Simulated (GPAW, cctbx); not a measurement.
# How far are the atoms of Si2Sb from free atoms?

Question: by how much does bonding change the X-ray structure factors of Si2Sb, how firmly does DFT give the change, and what does a routine refinement make of it?

The start was made by putting kin elements into a known structure type; the compound need not exist, or be stable, in this form. All numbers below are calculated.

### 1. Find the equilibrium geometry

The density hangs on the geometry, so cell and atoms are relaxed first, with the symmetry held. The cutoff is set higher than for the density because stress converges slowly with plane waves.

Settings: GPAW 26.7.0, PBE, 570 eV, 3×3×2 k-points (along the axes of the calculation cell), Fermi–Dirac width 0.05 eV, BFGS to 0.03 eV/Å.

```text
cell
1.0
     5.133000000    0.000000000    0.000000000
    -2.566500000    4.445308398    0.000000000
     0.000000000    0.000000000    7.000000000
Sb Si
3 6
Direct
0.000000000 0.500000000 0.333333333
0.500000000 0.500000000 0.666666667
0.500000000 0.000000000 0.000000000
0.323200000 0.161600000 0.333333333
0.161600000 0.838400000 0.666666667
0.838400000 0.676800000 0.000000000
0.676800000 0.838400000 0.333333333
0.838400000 0.161600000 0.666666667
0.161600000 0.323200000 0.000000000
```

```console
$ OMP_NUM_THREADS=1 mpirun -n 4 gpaw python run.py > gpaw.log
```

```text
BFGS:    0      -39.523672        1.656808
BFGS:    1      -39.593776        1.552451
BFGS:    2      -39.961946        0.999727
BFGS:    3      -40.208792        0.509232
...
BFGS:   13      -40.702371        0.106651
BFGS:   14      -40.706726        0.057839
BFGS:   15      -40.707735        0.013290
cell  5.3753 5.3753 7.4478  90.00 90.00 120.00
volume 186.364 A^3, largest force 0.013 eV/A, largest stress 0.01 GPa
```

The cell moved far, while the k-mesh and basis were chosen for the start, so the final shape may be somewhat biased.

After 15 steps the volume has changed by +16.7 % and the energy by -1.184 eV; the largest stress left is 0.01 GPa. It took 3.4 min on 4 cores of Arm Neoverse V1 (shared host), peak memory 1.3 GiB.

Relaxed structure: P6_422 (no. 181), a = 5.3753 Å, b = 5.3753 Å, c = 7.4478 Å, α = 90.00°, β = 90.00°, γ = 120.00°.

| atom | mult. | x | y | z |
| --- | --- | --- | --- | --- |
| Sb1 | 3 | 0 | 1/2 | 1/3 |
| Si1 | 6 | 0.2629 | 0.1314 | 1/3 |

### 2. Density and charge transfer

X-rays see the whole electron density, so the PAW density is rebuilt with its core regions. Subtracting spherical free atoms from the same code cancels the cores and leaves the deformation density Δρ, the part due to bonding.

Settings: PBE, 450 eV, 4×4×3 k-points (along the axes of the calculation cell), Fermi–Dirac width 0.05 eV; primitive cell of 9 atoms.

```console
$ OMP_NUM_THREADS=1 mpirun -n 4 gpaw python run.py > gpaw.log
```

```text
|iter:   1|       0s |  -40.124719 | +0.78 |       |
|iter:   2|       1s |  -40.265340 | -0.80 | -1.39 |
|iter:   3|       3s |  -41.009729 | -0.73 | -1.43 |
...
|iter:   9|      13s |  -39.861502c| -5.83 | -3.78 |
|iter:  10|      15s |  -39.861502c| -6.94 | -4.51c|
|iter:  11|      16s |  -39.861503c| -7.70c| -5.12c|
```

```text
grid (54, 54, 80)  electrons 237.000  moved by bonding 1.016 e
deformation density beyond 0.5 A of the nuclei: max 0.104, min -0.050 e/A^3
atom        x       y       z   Voronoi charge  moment
Sb1    0.0000  0.5000  0.3333      0.138       0.00
Sb2    0.5000  0.5000  0.6667      0.138       0.00
Sb3    0.5000  0.0000  0.0000      0.138       0.00
Si4    0.2629  0.1314  0.3333     -0.069       0.00
Si5    0.1314  0.8686  0.6667     -0.069       0.00
Si6    0.8686  0.7371  0.0000     -0.069       0.00
Si7    0.7371  0.8686  0.3333     -0.069       0.00
Si8    0.8686  0.1314  0.6667     -0.069       0.00
Si9    0.1314  0.2629  0.0000     -0.069       0.00
mean inner potential of superposed free atoms 17.368 V
total magnetic moment 0.000 muB
```

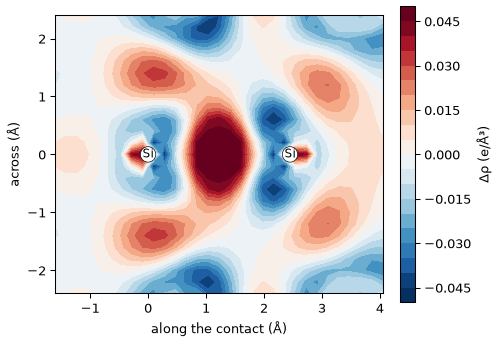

Deformation density in a plane through the shortest contact of the Si atom at the origin; red gains electrons, blue loses them.

Si gains most (-0.07 e) and Sb loses most (+0.14 e), which isn't the order of electronegativity: valence and coordination count too, and Voronoi cells cut space at the midplane whatever the atoms' sizes. Such charges fall far short of formal ones, since overlapping free atoms already put density on their neighbours. Along the shortest contact from the Si atom at the map's origin, Si–Si at 2.45 Å, Δρ is +0.10 e/Å³ at the midpoint: a bond charge, the mark of covalency. At the midpoints of other shortest contacts it is +0.01 (Sb–Si, 2.95 Å) e/Å³. Point values carry grid noise of about 0.01 e/Å³. The run needed 11 iterations, 24 s.

### 3. From the density to structure factors

The Fourier components of Δρ, added to those of the free atoms, give the static X-ray structure factors; the Mott–Bethe relation turns them into the Fourier components V of the potential that fast electrons feel.

```text
static structure factors of the conventional cell: F in electrons, V (Mott-Bethe) in volts
   h  k  l      d  |F| table  |F| free   |F| DFT   change   |V| free  |V| DFT  change %
   1  0  0  4.6551    16.384    16.335    16.042   -0.293     0.553    0.397    -28.2
   1  0  1  3.9475    73.847    73.836    73.688   -0.149     2.652    2.709      2.1
   1  0  2  2.9079    69.784    69.777    69.718   -0.060     2.283    2.296      0.5
   1  1  0  2.6876    53.239    53.279    53.151   -0.128     2.455    2.478      0.9
   1  1  1  2.5281   116.915   117.005   116.894   -0.111     5.508    5.526      0.3
   0  0  3  2.4826   180.508   180.647   180.399   -0.248     8.542    8.580      0.4
   2  0  0  2.3276    98.638    98.631    98.740    0.108     2.959    2.945     -0.5
   2  0  1  2.2216    16.740    16.759    16.628   -0.131     1.046    1.061      1.5
   1  0  3  2.1906    15.885    15.866    15.840   -0.026     0.067    0.064     -4.5
   1  1  2  2.1793   111.257   111.299   110.926   -0.374     4.760    4.804      0.9
   2  0  2  1.9737    15.972    15.977    15.821   -0.155     0.900    0.915      1.7
   1  1  3  1.8237    46.615    46.606    46.386   -0.220     1.676    1.694      1.1
   2  1  0  1.7595    50.744    50.727    50.456   -0.271     1.854    1.874      1.1
   1  0  4  1.7288    59.351    59.338    59.462    0.124     1.574    1.565     -0.6
```

The largest X-ray change is -0.37 e on 112, 0.3 % of |F|. For electrons V goes as (Z − F)/g², so a change of F counts against Z − F, which is small at low angle and wherever the atoms' terms cancel: |V| of 100 moves by -28.2 % (0.55 to 0.40 V) against -1.8 % in |F|. The last three rows still change by up to 0.27 e; the table stops while the angles are still low. The tabulated Hartree–Fock atoms differ from the free DFT atoms by up to 0.14 e, so the choice of reference atom matters too.

### 4. The functional ladder

The same geometry is run with other functionals, to see whether the bonding signal is larger than the spread between approximations. Free atoms are LDA for LDA and PBE otherwise. Any other changed setting is in the row's label.

```csv
run,ΔF 112 (e),ΔF 100 (e),ΔF 003 (e),q(Si) (e),moved (e),time
PBE,-0.374,-0.293,-0.248,-0.069,1.016,24 s
LDA,-0.370,-0.287,-0.227,-0.061,0.962,23 s
revPBE,-0.390,-0.292,-0.283,-0.072,1.085,25 s
```

At the base's settings ΔF(112) spans -0.390 to -0.370 e, a spread of 5 % of the PBE value; over the three listed reflections the spread is at most 23 %, so sign and size hold across the functionals. Times are from shared hosts.

### 5. Refining ordinary atoms against data with bonding

Routine crystallography fits spherical atoms. To see the bias, intensities are simulated from tabulated atoms plus the DFT change ΔF, so that bonding alone can misfit (6224 reflections of the full sphere, merged to the counts below, to 0.5 Å, 1 % proportional noise plus counting noise, assumed isotropic U as listed, Δρ smeared by the mean U) and refined with cctbx over different ranges.

```csv
range,data,R1,GooF,U Sb1 (true 0.0043),U Si1 (true 0.0067),largest shift (Å),"Δρ max, min (e/Å³)"
all data,529,0.0031,0.92,0.0043,0.0067,0.0001,"0.25, -0.14"
"low resolution, d > 0.84",112,0.0024,0.99,0.0043,0.0066,0.0003,"0.14, -0.07"
"high order, d < 0.75",370,0.0035,0.89,0.0043,0.0066,0.0001,"0.20, -0.15"
"occupancies free, d > 0.7",196,0.0026,0.98,0.0043,0.0066,0.0001,"0.12, -0.12"
```

With all data GooF is 0.92, so at this noise the bonding hardly shows; the top residual peak lies 1.28 Å from Si and 1.28 Å from Si, between them. No U is off by more than 3 s.u. at low resolution. With Sb1 held at 1 and the scale free, the other occupancies refine to Si1 0.999(0.002), within three s.u. of full.

### 6. Answer

Bonding moves 1.02 e in the primitive cell of Si2Sb and changes the structure factors of the conventional cell in the table above by at most 0.37 e (112, 0.3 %), and among reflections above 2 % of the strongest by up to 1.8 % (100). The shortest bond, Si–Si, has Δρ = +0.10 e/Å³ at its midpoint, a covalent bond charge. At the base's settings ΔF(112) spans -0.390 to -0.370 e, a spread of 5 % of the PBE value; over the three listed reflections the spread is at most 23 %, so sign and size hold across the functionals. With all data GooF is 0.92, so at this noise the bonding hardly shows. Limits: static density, frozen cores, no spin–orbit coupling.

[Outputs are excerpts: Python notices, other lines and further rows are left out; steps that failed or that the build refused (PBEsol, TPSS) are not shown.]

[Logs are printed without paths, hosts, clocks, repeated set-up lines and the standing remarks that a program may print on its own settings, such as how far it seeks lower states.]
